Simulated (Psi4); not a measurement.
# SiHCl (SMILES [SiH]Cl): a chain of runs, part 2 of 3

Psi4 1.11.

### Step 4. The doublet cation: a structure relaxation at UMP2/def2-SVPD (density fitting, density fitting for correlation) (run 3)

File clhsi.xyz:

```xyz
3
ClHSi
Si    -0.566806     0.573024    -0.243773
Cl     1.290736     0.350829     0.744359
H     -0.744836    -0.911723    -0.510602
```

File job.py:

```python
import psi4

psi4.set_memory('1600 MB')
psi4.set_num_threads(1)
psi4.set_output_file('psi4.out', False)

with open('clhsi.xyz') as f:
    atoms = ''.join(f.readlines()[2:])
m = psi4.geometry('1 2\n' + atoms + 'symmetry c1')

options = {'reference': 'uhf', 'geom_maxiter': 50, 'num_frozen_docc': 10}
psi4.set_options(options)

result, w = psi4.optimize("mp2/def2-SVPD", return_wfn=True)
print('E =', round(result, 9))
print(m.to_string(dtype='xyz', units='Angstrom'))
```

Launch:

```
python job.py
```

psi4.out:

```text
Psi4 1.11 release

gradient() will perform analytic gradient computation.
    For method 'MP2', SCF Algorithm Type (re)set to DISK_DF.

   => Loading Basis Set <=

    Name: DEF2-SVPD
    Role: ORBITAL
    Keyword: BASIS

         ---------------------------------------------------------
                                   SCF
                              UHF Reference
                        1 Threads,   1525 MiB Core
         ---------------------------------------------------------

  ==> Geometry <==

    Molecular point group: c1
    Full point group: Cs

    Geometry (in Angstrom), charge = 1, multiplicity = 2:

       Center              X                  Y                   Z               Mass
    ------------   -----------------  -----------------  -----------------  -----------------
         SI          -1.145900311207     0.145617866166    -0.000000000000    27.976926534650
         CL           0.957993743191    -0.077692583836     0.000000000000    34.968852682000
         H           -1.429983585595    -1.346582771605    -0.000000000000     1.007825032230

  Running in c1 symmetry.

  Rotational constants: A =      7.60023  B =      0.23642  C =      0.22929 [cm^-1]
  Rotational constants: A = 227849.27200  B =   7087.71764  C =   6873.89119 [MHz]
  Nuclear repulsion =   67.731957425886478

  Charge       = 1
  Multiplicity = 2
  Electrons    = 31
  Nalpha       = 16
  Nbeta        = 15

  ==> Algorithm <==

  SCF Algorithm Type is DISK_DF.
  DIIS enabled.
  MOM disabled.
  Fractional occupation disabled.
  Guess Type is SAD.
  Energy threshold   = 1.00e-10
  Density threshold  = 1.00e-10
  Integral threshold = 1.00e-12

  ==> Primary Basis <==

  Basis Set: DEF2-SVPD
    Blend: DEF2-SVPD
    Number of shells: 25
    Number of basis functions: 59
    Number of Cartesian functions: 63
    Spherical Harmonics?: true
    Max angular momentum: 2

   => Loading Basis Set <=

    Name: (DEF2-SVPD AUX)
    Role: JKFIT
    Keyword: DF_BASIS_SCF

  ==> Integral Setup <==

  ==> DiskDFJK: Density-Fitted J/K Matrices <==

    J tasked:                  Yes
    K tasked:                  Yes
    wK tasked:                  No
    Integrals threads:           1
    Memory [MiB]:             1144
    Algorithm:                Core
    Integral Cache:           SAVE
    Schwarz Cutoff:          1E-12
    Fitting Condition:       1E-10

   => Auxiliary Basis Set <=

  Basis Set: (DEF2-SVPD AUX)
    Blend: DEF2-UNIVERSAL-JKFIT
    Number of shells: 82
    Number of basis functions: 274
    Number of Cartesian functions: 330
    Spherical Harmonics?: true
    Max angular momentum: 4

  Minimum eigenvalue in the overlap matrix is 1.8830111866E-03.
  Reciprocal condition number of the overlap matrix is 3.6607695198E-04.
    Using symmetric orthogonalization.

  ==> Pre-Iterations <==

  SCF Guess: Superposition of Atomic Densities via on-the-fly atomic UHF (no occupation information).

   -------------------------
    Irrep   Nso     Nmo
   -------------------------
     A         59      59
   -------------------------
    Total      59      59
   -------------------------

  ==> Iterations <==

                           Total Energy        Delta E     RMS |[F,P]|

   @DF-UHF iter SAD:  -748.25418345488106   -7.48254e+02   0.00000e+00
   @DF-UHF iter   1:  -748.39488402957488   -1.40701e-01   4.07169e-03 DIIS/ADIIS
   @DF-UHF iter   2:  -748.44451832796881   -4.96343e-02   1.95891e-03 DIIS/ADIIS
   @DF-UHF iter   3:  -748.45405968781768   -9.54136e-03   5.41191e-04 DIIS/ADIIS
   @DF-UHF iter   4:  -748.45539679850879   -1.33711e-03   1.92623e-04 DIIS/ADIIS
   @DF-UHF iter   5:  -748.45565440261930   -2.57604e-04   9.16239e-05 DIIS
   @DF-UHF iter   6:  -748.45573340956309   -7.90069e-05   4.06518e-05 DIIS
   @DF-UHF iter   7:  -748.45575320137687   -1.97918e-05   1.70613e-05 DIIS
   @DF-UHF iter   8:  -748.45575764938758   -4.44801e-06   7.44855e-06 DIIS
   @DF-UHF iter   9:  -748.45575862129533   -9.71908e-07   3.27288e-06 DIIS
   @DF-UHF iter  10:  -748.45575880843171   -1.87136e-07   1.11030e-06 DIIS
   @DF-UHF iter  11:  -748.45575882516766   -1.67360e-08   4.84921e-07 DIIS
   @DF-UHF iter  12:  -748.45575882801484   -2.84717e-09   2.51139e-07 DIIS
   @DF-UHF iter  13:  -748.45575882894502   -9.30186e-10   9.84272e-08 DIIS
   @DF-UHF iter  14:  -748.45575882910362   -1.58593e-10   4.29130e-08 DIIS
   @DF-UHF iter  15:  -748.45575882913511   -3.14913e-11   1.94909e-08 DIIS
   @DF-UHF iter  16:  -748.45575882914079   -5.68434e-12   9.42362e-09 DIIS
   @DF-UHF iter  17:  -748.45575882914227   -1.47793e-12   4.16987e-09 DIIS
   @DF-UHF iter  18:  -748.45575882914193    3.41061e-13   1.04165e-09 DIIS
   @DF-UHF iter  19:  -748.45575882914204   -1.13687e-13   4.04410e-10 DIIS
   @DF-UHF iter  20:  -748.45575882914204    0.00000e+00   1.84428e-10 DIIS
   @DF-UHF iter  21:  -748.45575882914227   -2.27374e-13   8.29438e-11 DIIS
  Energy and wave function converged.

  ==> Post-Iterations <==

   @Spin Contamination Metric:   2.150673484E-02
   @S^2 Expected:                7.500000000E-01
   @S^2 Observed:                7.715067348E-01
   @S   Expected:                5.000000000E-01
   @S   Observed:                5.000000000E-01

    Orbital Energies [Eh]
    ---------------------

    Alpha Occupied:

       1A   -105.052168     2A    -69.159281     3A    -10.810522
       4A     -8.287139     5A     -8.281916     6A     -8.281591
       7A     -6.518818     8A     -4.629134     9A     -4.624097
      10A     -4.620701    11A     -1.334193    12A     -0.964931
      13A     -0.786530    14A     -0.727669    15A     -0.703971
      16A     -0.673164

    Alpha Virtual:

      17A     -0.255315    18A     -0.147038    19A     -0.093239
[... 33 lines left out ...]
    Nuclear Repulsion Energy =             67.7319574258864776
[... 28 lines left out ...]
 Dipole Z            :          0.0000000           -0.0000000            0.0000000
[... 103 lines left out ...]
  PCG_CONVERGENCE               => (empty)
[... 74 lines left out ...]
	DF-SCS-MP2 Total Energy (a.u.)     :  -748.66090322989828
[... 88 lines left out ...]
	   Step    Total Energy     Delta E     Max Force     RMS Force      Max Disp      RMS Disp   ~
[... 103 lines left out ...]
   @DF-UHF iter   3:  -748.47129310038315   -1.45756e-04   8.79768e-05 DIIS
[... 5 lines left out ...]
   @DF-UHF iter   9:  -748.47140119239248   -1.29228e-08   2.98333e-07 DIIS
[... 5 lines left out ...]
   @DF-UHF iter  15:  -748.47140119351047   -2.27374e-13   1.18912e-09 DIIS
[... 8 lines left out ...]
   @S^2 Expected:                7.500000000E-01
[... 15 lines left out ...]
    Nuclear Repulsion Energy =             70.1229651787983954
[... 28 lines left out ...]
 Dipole Z            :         -0.0000000           -0.0000000           -0.0000000
[... 103 lines left out ...]
  PCG_CONVERGENCE               => (empty)
[... 74 lines left out ...]
	DF-SCS-MP2 Total Energy (a.u.)     :  -748.67436332933539
[... 88 lines left out ...]
	   Step    Total Energy     Delta E     Max Force     RMS Force      Max Disp      RMS Disp
[... 72 lines left out ...]
   @DF-UHF iter   3:  -748.47424726736790   -4.27469e-05   4.62403e-05 DIIS
[... 5 lines left out ...]
   @DF-UHF iter   9:  -748.47426955119499   -2.45007e-09   1.34204e-07 DIIS
[... 5 lines left out ...]
   @DF-UHF iter  15:  -748.47426955140884    1.13687e-13   1.84983e-10 DIIS
[... 8 lines left out ...]
   @S   Expected:                5.000000000E-01
[... 15 lines left out ...]
    Two-Electron Energy =                 350.3386053220037297
[... 78 lines left out ...]
  E_CONVERGENCE                 => 1e-08           !
[... 75 lines left out ...]
  R_CONVERGENCE                 => (empty)
[... 52 lines left out ...]
	DF-SCS(N)-MP2 Total Energy (a.u.)  :  -748.56229424064725
[... 154 lines left out ...]
                           Total Energy        Delta E     RMS |[F,P]|
[... 6 lines left out ...]
   @DF-UHF iter   5:  -748.47423042188518   -1.65358e-07   2.28470e-06 DIIS
[... 5 lines left out ...]
   @DF-UHF iter  11:  -748.47423048856808   -1.02318e-12   4.18496e-09 DIIS
[... 8 lines left out ...]
   @Spin Contamination Metric:   1.145898587E-02
[... 12 lines left out ...]
  @DF-UHF Final Energy:  -748.47423048856854
[... 31 lines left out ...]
 Dipole Y            :          1.1526529           -1.3165319           -0.1638791
[... 73 lines left out ...]
  MBIS_D_CONVERGENCE            => (empty)
[... 72 lines left out ...]
	For this energy convergence, default residual convergence is:     3.16e-07
[... 116 lines left out ...]
	Measures of convergence in internal coordinates in au.
[... 76 lines left out ...]
   @DF-UHF iter   2:  -748.47430987914743   -2.14467e-06   1.03668e-05 DIIS
[... 5 lines left out ...]
   @DF-UHF iter   8:  -748.47431025955098   -9.27685e-11   2.92295e-08 DIIS
[... 5 lines left out ...]
   @DF-UHF iter  14:  -748.47431025956234    7.95808e-13   3.59104e-11 DIIS
[... 8 lines left out ...]
   @S   Observed:                5.000000000E-01
[... 15 lines left out ...]
    Total Energy =                       -748.4743102595623441
[... 94 lines left out ...]
  LS_THC_WEIGHTS_TOLERANCE      => (empty)
[... 74 lines left out ...]
	Warning: cc_lambda option is changed to TRUE
[... 38 lines left out ...]
	DF-MP2 Total Energy (a.u.)         :  -748.67892805437725
[... 154 lines left out ...]
   @DF-UHF iter   0:  -748.47282461629572   -7.48473e+02   9.68785e-05
[... 5 lines left out ...]
   @DF-UHF iter   6:  -748.47429278268783   -5.73550e-10   9.93727e-08 DIIS
[... 5 lines left out ...]
   @DF-UHF iter  12:  -748.47429278281936    1.02318e-12   1.51364e-10 DIIS
[... 8 lines left out ...]
   @S   Expected:                5.000000000E-01
[... 52 lines left out ...]
    Two-Electron Energy =                 349.7188144778061769
[... 78 lines left out ...]
  E_CONVERGENCE                 => 1e-08           !
[... 75 lines left out ...]
  R_CONVERGENCE                 => (empty)
[... 4 lines left out ...]
  SOS_TYPE                      => (empty)
  TRIPLES_IABC_TYPE             => (empty)
  WFN                           => (empty)
  WFN_TYPE                      => DF-OMP2         !
  WRITER_FILE_LABEL             => (empty)
  ZORA_BASIS_TOLERANCE          => (empty)
  ZORA_NR_DEBUG                 => (empty)
  ZORA_PRUNING_SCHEME           => (empty)
  ZORA_RADIAL_POINTS            => (empty)
  ZORA_SPHERICAL_POINTS         => (empty)

	Warning: cc_lambda option is changed to TRUE
	For this residual convergence, default PCG convergence is:     1.00e-07
	For this energy convergence, default residual convergence is:     3.16e-07

 ==============================================================================
 ==============================================================================
 ==============================================================================

                       DF-MP2

 ==============================================================================
 ==============================================================================
 ==============================================================================

	MO spaces...

	 FC   AOCC   BOCC  AVIR   BVIR   FV
	------------------------------------------
	 10     6     5    43     44     0
	Reading DF integrals from disk ...
	Number of basis functions in the DF-HF basis: 274
	Number of basis functions in the DF-CC basis: 179

	Minimum required memory for amplitudes:      1.52 MB

	Computing DF-MP2 energy using SCF MOs (Canonical DF-MP2)...
	=======================================================================
	Nuclear Repulsion Energy (a.u.)    :    71.58564282982185
	DF-HF Energy (a.u.)                :  -748.47429278282027
	REF Energy (a.u.)                  :  -748.47429278282027
	Alpha-Alpha Contribution (a.u.)    :    -0.02647236405279
	Alpha-Beta Contribution (a.u.)     :    -0.15463041784448
	Beta-Beta Contribution (a.u.)      :    -0.02353391133056
	Scaled_SS Correlation Energy (a.u.):    -0.01666875846112
	Scaled_OS Correlation Energy (a.u.):    -0.18555650141337
	DF-SCS-MP2 Total Energy (a.u.)     :  -748.67651804269474
	DF-SOS-MP2 Total Energy (a.u.)     :  -748.67531232601812
	DF-SCS(N)-MP2 Total Energy (a.u.)  :  -748.56230382749493
	DF-MP2 Correlation Energy (a.u.)   :    -0.20463669322783
	DF-MP2 Total Energy (a.u.)         :  -748.67892947604810
	=======================================================================

	Computing unrelaxed response density matrices...

	Forming independent-pairs...
	Number of alpha independent-pairs:688
	Number of beta independent-pairs :660
	Computing the generalized Fock matrix (GFM)...
	Computing the orbital gradient...
	Forming effective orbital gradient...
	Solving orbital Z-vector equations...

	            PCG Solver
	   ------------------------------
	Iter     RMS Z Vector        RMS Residual
	----    ---------------    ---------------
	  1         7.29e-04         4.03e-04
	  2         2.22e-04         1.05e-04
	  3         9.56e-05         3.19e-05
[... 6 lines of this table left out ...]
	 10         5.03e-08         2.31e-08

	Computing the relaxed PDMs and GFM...

	total time  =          1 seconds =       0.02 minutes

	Forming Gamma^tilde...
	Backtransforming OPDM, TPDM, and GFM to the AO basis...

	total time  =          0 seconds =       0.00 minutes
    Molecular point group: c1
    Full point group: Cs

    Geometry (in Bohr), charge = 1, multiplicity = 2:

       Center              X                  Y                   Z
    ------------   -----------------  -----------------  -----------------
         SI          -2.026040999614    -0.021322551104    -0.000000000000
         CL           1.714439995536     0.090983748960     0.000000000000
         H           -3.244213359537    -2.564986763981    -0.000000000000

  -Total gradient:
     Atom            X                  Y                   Z
    ------   -----------------  -----------------  -----------------
       1       -0.000241854602     0.000053930221    -0.000000000000
       2        0.000232544909    -0.000012778137     0.000000000000
       3        0.000009309693    -0.000041152084    -0.000000000000

    			-----------------------------------------

    			 OPTKING 3.0: for geometry optimizations

    			        with contributions from

    			-----------------------------------------

	                            ===> Fragment 1 <==

	 Z (Atomic Numbers)          Masses                          Geom
	      14.000000            27.976927         -2.02604100 -0.02132255 -0.00000000
	      17.000000            34.968853          1.71444000  0.09098375  0.00000000
	       1.000000             1.007825         -3.24421336 -2.56498676 -0.00000000

	 - Coordinate -           - BOHR/RAD -       - ANG/DEG -
	 R(1,2)           =         3.742167           1.980269
	 R(1,3)           =         2.820314           1.492446
	 B(2,1,3)         =         2.047441         117.309736

	        --- Internal Coordinate Step in ANG or DEG, aJ/ANG or AJ/DEG ---
	-------------------------------------------------------------------------------
	           Coordinate      Previous         Force          Change          New
	           ----------      --------        ------          ------        ------
	               R(1,2)       1.98027       -0.00191       -0.00051       1.97976
	               R(1,3)       1.49245       -0.00027       -0.00012       1.49233
	             B(2,1,3)     117.30974        0.00001        0.04281     117.35255
	-------------------------------------------------------------------------------

	                                 ==> Convergence Check <==

	Measures of convergence in internal coordinates in au.

	Criteria marked as inactive (o), active & met (*), and active & unmet ( ).

	----------------------------------------------------------------------------------------------
	   Step    Total Energy     Delta E     Max Force     RMS Force      Max Disp      RMS Disp
	----------------------------------------------------------------------------------------------
	  Convergence Criteria     1.00e-06 *    3.00e-04 *             o    1.20e-03 *             o
	----------------------------------------------------------------------------------------------
	     6    -748.67892948   -1.42e-06      2.32e-04 *    1.42e-04 o    9.68e-04 *    7.17e-04 o  ~
	----------------------------------------------------------------------------------------------

Next Geometry in Ang
	Fragment 1 (Ang)

	   Si  -1.0717561354  -0.0115885899  -0.0000000000
	   Cl   0.9070936964   0.0483359634   0.0000000000
	    H  -1.7169934876  -1.3572167963  -0.0000000000

    Final optimized geometry and variables:
    Molecular point group: c1
    Full point group: Cs

    Geometry (in Angstrom), charge = 1, multiplicity = 2:

    SI          -1.072134724879    -0.011283408118    -0.000000000000
    CL           0.907242574699     0.048146526491     0.000000000000
    H           -1.716763776418    -1.357332541169    -0.000000000000

[set-up sections that repeat, and orbital energies of the middle runs, are left out above]
```

On the terminal:

```text
Optimizer: Optimization complete!
E = -748.678929476
3
1 2 ClHSi
Si                   -1.072134724879    -0.011283408118     0.000000000000
Cl                    0.907242574699     0.048146526491     0.000000000000
H                    -1.716763776418    -1.357332541169     0.000000000000
```

It took 11 s on 1 thread of Intel Xeon 6975P-C (Granite Rapids), shared host; peak memory 0.65 GiB.

Step by step:

| step | energy from the first frame kept (eV) | largest force (eV/Å) |
| --- | --- | --- |
| 0 | 0.0000 | 3.1232 |
| 1 | -0.3663 | 1.3399 |
| 2 | -0.4211 | 0.4996 |
| 3 | -0.4256 | 0.1487 |
| 4 | -0.4261 | 0.0435 |
| 5 | -0.4261 | 0.0127 |

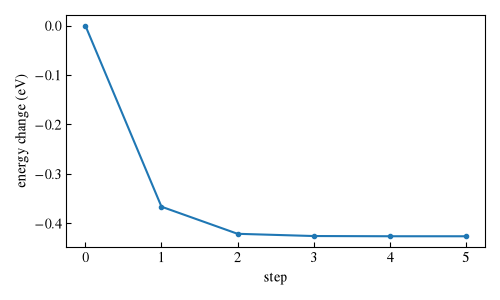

Energy along the run.

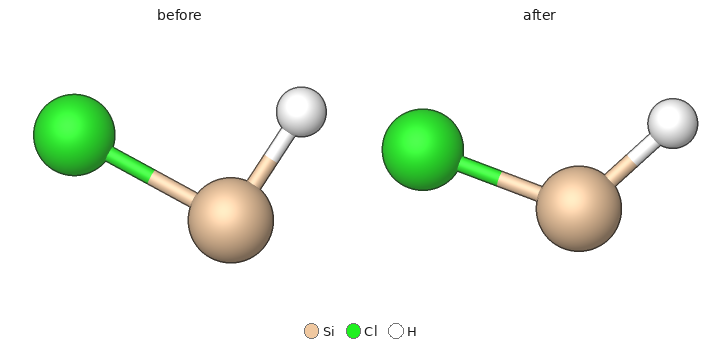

Before and after, at one scale.

After the run. Bond lengths: Si1–Cl2 1.980 Å, Si1–H3 1.492 Å. Angles: Cl2–Si1–H3 117.3°.

### Step 5. The doublet anion: a single-point energy at UMP2/def2-SVPD (density fitting, density fitting for correlation) (run 4)

File job.in:

```
memory 1600 MB

molecule {
  -1 2
  Si
  Cl 1 2.115712
  H 1 1.519002 2 94.72014
  symmetry c1
}

set basis def2-SVPD
set reference uhf
set num_frozen_docc 10

e, wfn = energy("mp2", return_wfn=True)
print_variables()
```

Launch:

```
psi4 -n 1 job.in job.out
```

job.out, shortened:

```text
[...]
  Running in c1 symmetry.
[...]
  Nuclear repulsion =   67.731959278093385
[...]
  Multiplicity = 2
[...]
  Nalpha       = 17
  Nbeta        = 16
[...]
    Number of basis functions: 59
[...]
   @DF-UHF iter   1:  -748.76720104780588   -5.13017e-01   2.96210e-03 DIIS/ADIIS
[...]
   @DF-UHF iter  15:  -748.79919624077343   -1.09139e-11   8.34010e-09 DIIS
[...]
   @S^2 Observed:                7.812035685E-01
[...]
  @DF-UHF Final Energy:  -748.79919624077343
   => Energetics <=
    Nuclear Repulsion Energy =             67.7319592780933846
    One-Electron Energy =               -1178.8637644089812966
    Two-Electron Energy =                 362.3326088901143862
    Total Energy =                       -748.7991962407734263
  UHF NO Occupations:
  HONO-2 :   15  A 1.9996611
  HONO-1 :   16  A 1.9850596
[...]
```

Wall time 1.7 s (1 thread of Intel Xeon 6975P-C (Granite Rapids), shared host); peak memory 0.19 GiB.

(Part 2 of 3 ends here.)
